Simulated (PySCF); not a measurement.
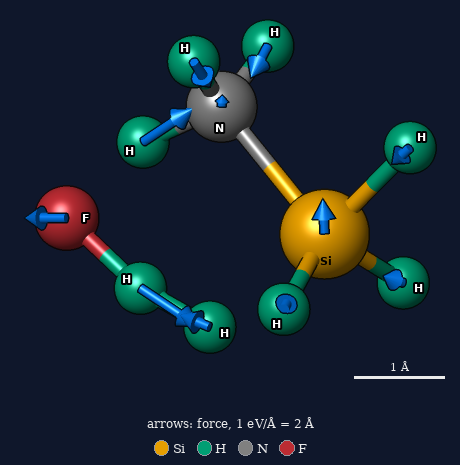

Starting geometry of SiNH₈F with the computed forces as blue arrows. A ball-and-stick model, seen from a free direction.

The reaction that was planned forms Si1–N7, H6–F9, H2–H8 and breaks Si1–H2, H6–N7, H8–F9 (atoms numbered from 1 in input order).

The calculation used RKS PBE0-D4/def2-TZVP, partitioned rational-function steps on a Bofill-updated Hessian (PySCF 2.14.0). 

### Is this structure relaxed? If not, where do the atoms go?

It isn't relaxed: the largest force vector, on an H atom, is 0.43 eV/Å. The final displacements have little in common with the starting forces (cosine between the two patterns 0.10). The atom that moves furthest after the best rigid fit is the F atom (0.45 Å). By element the largest moves are F 0.45 Å, H 0.43 Å, N 0.05 Å, Si 0.03 Å. Near-neighbour distances that change, for instance: F–H 1.351 → 1.439 Å, H–N 1.117 → 1.085 Å, N–Si 1.896 → 1.886 Å, H–Si 1.527 → 1.516 Å. Among the angles between lasting bonds that change: H–N–H 110.4° → 107.7°, H–N–H 110.3° → 112.6°, Si–N–H 110.2° → 108.1°. Among other motions, groups turn about N–Si by about 30°. After 18 geometry steps the energy has fallen by 0.53 kcal/mol. The run took 3.1 min on 4 threads of Arm Neoverse V2, on a shared host.
